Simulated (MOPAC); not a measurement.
**Excited-state calculation of SiHSCl2F**

SiHSCl2F, SMILES F[Si](S)(Cl)Cl, computed with PM3, closed shell, in an applied electric field (MOPAC 23.2.5).

The geometry comes from this level: GFN2-xTB.

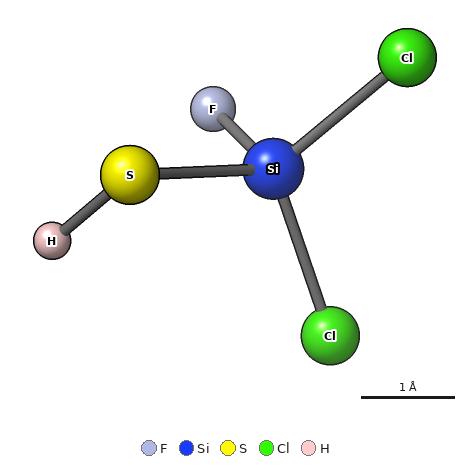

*The input geometry (ball-and-stick view, seen at a tilt).*

Bond lengths as drawn: Cl–Si 1.99 to 2.00 Å, F–Si 1.61 Å, H–S 1.33 Å and S–Si 2.14 Å.

Key numbers:

```csv
quantity,value
outcome,converged
heat of formation,−173.65 kcal/mol
basis functions,21
HOMO,−10.05 eV
LUMO,−2.19 eV
dipole moment,1.23 D
hardware,"1 thread of Intel Xeon (Granite Rapids), 192 GiB of memory available, shared host"
peak memory,0.07 GiB
```

Notes:

Settings chosen away from the usual ones: field. MOPAC's energies along a path are heats of formation.

Input file (calc.mop):
```
PM3 C.I.=(8,4) 1SCF MECI FIELD=(0,0,0.05) CIS AUX(PRECISION=9) THREADS=1
Cl2FHSSi charge 0

F   0.97642 1 -0.77456 1 -1.13502 1
Si -0.25225 1 -0.04092 1 -0.39312 1
S   0.05419 1 -0.33284 1  1.70508 1
Cl -1.92650 1 -0.94252 1 -0.96934 1
Cl -0.11529 1  1.87628 1 -0.94969 1
H   1.26343 1  0.21457 1  1.74209 1
```

File mol.xyz:
```
6
Cl2FHSSi charge 0
F      0.976420    -0.774560    -1.135020
Si    -0.252250    -0.040920    -0.393120
S      0.054190    -0.332840     1.705080
Cl    -1.926500    -0.942520    -0.969340
Cl    -0.115290     1.876280    -0.949690
H      1.263430     0.214570     1.742090
```

Run as:
```bash
obabel mol.xyz -omop -xk "PM3 C.I.=(8,4) 1SCF MECI FIELD=(0,0,0.05) CIS AUX(PRECISION=9) THREADS=1" -O calc.mop
mopac calc.mop
```

Log:
```
MOPAC v23.2.5
PM3 CALCULATION RESULTS

 *  PM3        - The PM3 Hamiltonian to be used
 *  CIS        - C.I. USES 1 ELECTRON EXCITATIONS ONLY
 *  FIELD      - AN EXTERNAL ELECTRIC FIELD IS TO BE USED
 *  C.I.=(N,M) - 4 DOUBLY FILLED LEVELS USED IN A C.I. INVOLVING 8 M.O.'S
 *  1SCF       - DO 1 SCF AND THEN STOP
 *  THREADS=1  - MULTI-THREADING NOT USED
 *  AUX        - OUTPUT AUXILIARY INFORMATION
 *  MECI       - M.E.C.I. WORKING TO BE PRINTED
PM3 C.I.=(8,4) 1SCF MECI FIELD=(0,0,0.05) CIS AUX(PRECISION=9) THREADS=1
 Cl2FHSSi charge 0

   ATOM   CHEMICAL          X               Y               Z
  NUMBER   SYMBOL      (ANGSTROMS)     (ANGSTROMS)     (ANGSTROMS)

     1       F          0.97642000  *  -0.77456000  *  -1.13502000  *
     2      Si         -0.25225000  *  -0.04092000  *  -0.39312000  *
     3       S          0.05419000  *  -0.33284000  *   1.70508000  *
     4      Cl         -1.92650000  *  -0.94252000  *  -0.96934000  *
     5      Cl         -0.11529000  *   1.87628000  *  -0.94969000  *
     6       H          1.26343000  *   0.21457000  *   1.74209000  *

          CARTESIAN COORDINATES

    NO.       ATOM           X           Y           Z

     1         F          0.9764     -0.7746     -1.1350
     2        Si         -0.2522     -0.0409     -0.3931
     3         S          0.0542     -0.3328      1.7051
     4        Cl         -1.9265     -0.9425     -0.9693
     5        Cl         -0.1153      1.8763     -0.9497
     6         H          1.2634      0.2146      1.7421

           Empirical Formula: H F Si S Cl2  =     6 atoms

      MOLECULAR POINT GROUP   :   C1

      RHF CALCULATION, NO. OF DOUBLY OCCUPIED LEVELS = 16

          THE ELECTRIC FIELD IS   0.00000   0.00000   0.05000 VOLTS/ANGSTROM

 -------------------------------------------------------------------------------
 PM3 C.I.=(8,4) 1SCF MECI FIELD=(0,0,0.05) CIS AUX(PRECISION=9) THREADS=1
 Cl2FHSSi charge 0

     1SCF WAS SPECIFIED, SO BFGS WAS NOT USED
     SCF FIELD WAS ACHIEVED

                              PM3 CALCULATION

          FINAL HEAT OF FORMATION =       -173.65396 KCAL/MOL =    -726.56817 KJ/MOL

          COSMO AREA              =        138.35 SQUARE ANGSTROMS
          COSMO VOLUME            =        132.70 CUBIC ANGSTROMS

          IONIZATION POTENTIAL    =         10.055252 EV          STATE:   1 SINGLET A
          HOMO LUMO ENERGIES (EV) =        -10.055 -2.191
          NO. OF FILLED LEVELS    =         16
          MOLECULAR WEIGHT        =        151.0578         POINT GROUP:  C1

          MOLECULAR DIMENSIONS (Angstroms)

            Atom       Atom       Distance
            H     6   Cl     4     4.34354
           Cl     5    S     3     3.24546
            F     1    S     3     2.30305

          SCF CALCULATIONS        =          1

          WALL-CLOCK TIME         =      0.008 SECONDS
          COMPUTATION TIME        =      0.005 SECONDS

   ATOM   CHEMICAL          X               Y               Z
  NUMBER   SYMBOL      (ANGSTROMS)     (ANGSTROMS)     (ANGSTROMS)

     1       F          0.97642000  *  -0.77456000  *  -1.13502000  *
     2      Si         -0.25225000  *  -0.04092000  *  -0.39312000  *
     3       S          0.05419000  *  -0.33284000  *   1.70508000  *
     4      Cl         -1.92650000  *  -0.94252000  *  -0.96934000  *
     5      Cl         -0.11529000  *   1.87628000  *  -0.94969000  *
     6       H          1.26343000  *   0.21457000  *   1.74209000  *

                             CARTESIAN COORDINATES

   1    F        0.976420000    -0.774560000    -1.135020000
   2   Si       -0.252250000    -0.040920000    -0.393120000
   3    S        0.054190000    -0.332840000     1.705080000
   4   Cl       -1.926500000    -0.942520000    -0.969340000
   5   Cl       -0.115290000     1.876280000    -0.949690000
   6    H        1.263430000     0.214570000     1.742090000

           Empirical Formula: H F Si S Cl2  =     6 atoms

      MOLECULAR POINT GROUP   :   C1

                  EIGENVALUES
 -56.00196 -55.84366 -27.26917 -22.17327 -17.26178 -17.00195 -16.88361 -15.40358
 -13.93938 -12.91631 -12.36201 -11.55816 -11.37692 -11.22823 -10.72724 -10.05525
  -2.19073  -0.68941  -0.18308   0.57138   1.02234

              NET ATOMIC CHARGES AND DIPOLE CONTRIBUTIONS

  ATOM NO.   TYPE          CHARGE      No. of ELECS.   s-Pop       p-Pop
    1          F          -0.299825        7.2998     1.62674     5.67308
    2         Si           1.062969        2.9370     0.90660     2.03043
    3          S          -0.233750        6.2337     1.90679     4.32696
    4         Cl          -0.253230        7.2532     1.96747     5.28576
    5         Cl          -0.306560        7.3066     1.96849     5.33807
    6          H           0.030396        0.9696     0.96960
 DIPOLE           X         Y         Z       TOTAL
 POINT-CHG.    -0.057    -0.305     0.545     0.627
 HYBRID         1.262     0.550    -0.658     1.526
 SUM            1.205     0.245    -0.113     1.235

          ATOMIC ORBITAL ELECTRON POPULATIONS

     Atom    s        px        py        pz
    1  F   1.62674   1.84219   1.91392   1.91697
    2 Si   0.90660   0.65628   0.63604   0.73812
    3  S   1.90679   1.21396   1.76592   1.34707
    4 Cl   1.96747   1.57406   1.82217   1.88953
    5 Cl   1.96849   1.94847   1.48498   1.90462
    6  H   0.96960

          MULTI-ELECTRON CONFIGURATION INTERACTION CALCULATION

          COMPONENT OF SPIN  =  0.0

           NO OF CONFIGURATIONS CONSIDERED = 33

 CONFIGURATIONS CONSIDERED IN C.I.
 M.O. NUMBER :        13  14  15  16  17  18  19  20
          ENERGY

              1        1   1   1   1   0   0   0   0
         -0.0000       1   1   1   1   0   0   0   0

              2        1   1   1   1   0   0   0   0
          2.3064       1   1   1   0   1   0   0   0

              3        1   1   1   1   0   0   0   0
          5.1440       1   1   1   0   0   1   0   0

              4        1   1   1   1   0   0   0   0
          5.1365       1   1   1   0   0   0   1   0

              5        1   1   1   1   0   0   0   0
          5.4041       1   1   1   0   0   0   0   1

              6        1   1   1   1   0   0   0   0
          3.7191       1   1   0   1   1   0   0   0

              7        1   1   1   1   0   0   0   0
          5.2363       1   1   0   1   0   1   0   0

              8        1   1   1   1   0   0   0   0
          5.6763       1   1   0   1   0   0   1   0

              9        1   1   1   1   0   0   0   0
          6.5298       1   1   0   1   0   0   0   1

             10        1   1   1   1   0   0   0   0
          4.3317       1   0   1   1   1   0   0   0

             11        1   1   1   1   0   0   0   0
          5.0445       1   0   1   1   0   1   0   0

             12        1   1   1   1   0   0   0   0
          5.8646       1   0   1   1   0   0   1   0

             13        1   1   1   1   0   0   0   0
          7.3825       1   0   1   1   0   0   0   1

             14        1   1   1   1   0   0   0   0
          4.5001       0   1   1   1   1   0   0   0

             15        1   1   1   1   0   0   0   0
          5.1413       0   1   1   1   0   1   0   0

             16        1   1   1   1   0   0   0   0
          5.9895       0   1   1   1   0   0   1   0

             17        1   1   1   1   0   0   0   0
          7.5316       0   1   1   1   0   0   0   1

             18        1   1   1   0   1   0   0   0
          2.3064       1   1   1   1   0   0   0   0

             19        1   1   1   0   0   1   0   0
          5.1440       1   1   1   1   0   0   0   0

             20        1   1   1   0   0   0   1   0
          5.1365       1   1   1   1   0   0   0   0

             21        1   1   1   0   0   0   0   1
          5.4041       1   1   1   1   0   0   0   0

             22        1   1   0   1   1   0   0   0
          3.7191       1   1   1   1   0   0   0   0

             23        1   1   0   1   0   1   0   0
          5.2363       1   1   1   1   0   0   0   0

             24        1   1   0   1   0   0   1   0
          5.6763       1   1   1   1   0   0   0   0

             25        1   1   0   1   0   0   0   1
          6.5298       1   1   1   1   0   0   0   0

             26        1   0   1   1   1   0   0   0
          4.3317       1   1   1   1   0   0   0   0

             27        1   0   1   1   0   1   0   0
          5.0445       1   1   1   1   0   0   0   0

             28        1   0   1   1   0   0   1   0
          5.8646       1   1   1   1   0   0   0   0

             29        1   0   1   1   0   0   0   1
          7.3825       1   1   1   1   0   0   0   0

             30        0   1   1   1   1   0   0   0
          4.5001       1   1   1   1   0   0   0   0

             31        0   1   1   1   0   1   0   0
          5.1413       1   1   1   1   0   0   0   0

             32        0   1   1   1   0   0   1   0
          5.9895       1   1   1   1   0   0   0   0

             33        0   1   1   1   0   0   0   1
          7.5316       1   1   1   1   0   0   0   0

  STATE       ENERGY (EV)        Q.N.  SPIN   SYMMETRY              POLARIZATION
         ABSOLUTE     RELATIVE                                X           Y           Z

    1+   -0.000000    0.000000     1+  SINGLET     A
    2     1.804560    1.804560     1   TRIPLET     A
    3     2.554374    2.554374     2   SINGLET     A         0.0004      0.0047      0.0098
    4     3.084119    3.084119     2   TRIPLET     A
    5     3.802768    3.802768     3   TRIPLET     A
    6     3.856912    3.856912     3   SINGLET     A         0.0001      0.0173      0.0403
    7     3.956017    3.956017     4   SINGLET     A         0.0514      0.0096      0.2965
    8     4.022968    4.022968     4   TRIPLET     A
    9     4.165246    4.165246     5   SINGLET     A         0.0266      0.1345      0.0188
   10     4.294304    4.294304     5   TRIPLET     A
   11     4.730405    4.730405     6   TRIPLET     A
   12     4.863278    4.863278     6   SINGLET     A         0.0136      0.0235      0.0083
   13     5.112475    5.112475     7   SINGLET     A         0.0003      0.0019      0.0747
   14     5.132530    5.132530     7   TRIPLET     A
   15     5.201810    5.201810     8   TRIPLET     A
   16     5.289999    5.289999     8   SINGLET     A         0.0837      0.0552      0.0769
   17     5.321654    5.321654     9   TRIPLET     A
   18     5.365984    5.365984     9   SINGLET     A         0.0023      0.0000      0.0372
   19     5.467268    5.467268    10   SINGLET     A         0.0058      0.0966      0.1522
   20     5.733708    5.733708    10   TRIPLET     A
   21     5.796031    5.796031    11   TRIPLET     A
   22     5.831350    5.831350    11   SINGLET     A         0.0016      0.0158      0.0003
   23     5.883626    5.883626    12   TRIPLET     A
   24     6.106316    6.106316    13   TRIPLET     A
   25     6.138874    6.138874    12   SINGLET     A         0.0004      0.0120      0.0183
   26     6.189031    6.189031    13   SINGLET     A         0.0945      0.1787      0.0208
   27     6.240839    6.240839    14   SINGLET     A         0.0034      0.1711      0.5395
   28     6.471477    6.471477    14   TRIPLET     A
   29     6.761915    6.761915    15   SINGLET     A         0.0195      0.1154      0.0312
   30     7.581646    7.581646    15   TRIPLET     A
   31     7.593965    7.593965    16   SINGLET     A         0.0027      0.0104      0.0002
   32     7.722125    7.722125    16   TRIPLET     A
   33     7.799229    7.799229    17   SINGLET     A         0.0650      0.0999      0.0023
           The "+" symbol indicates the root used.

 *                    *
 * JOB ENDED NORMALLY *
 *                    *

 TOTAL JOB TIME:             0.01 SECONDS

 == MOPAC DONE ==
```

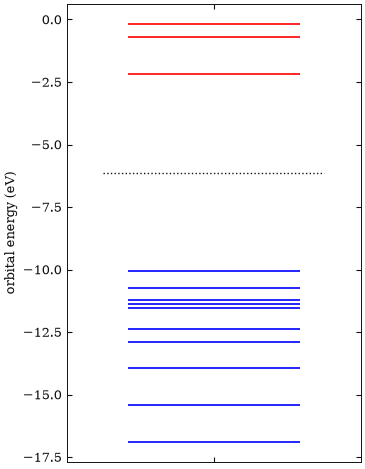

*Orbital energies near the frontier; the dotted line parts filled from empty levels, and levels within 0.02 eV of each other stand side by side.*

Highest filled −10.06 eV, lowest empty −2.19 eV, 7.87 eV apart.
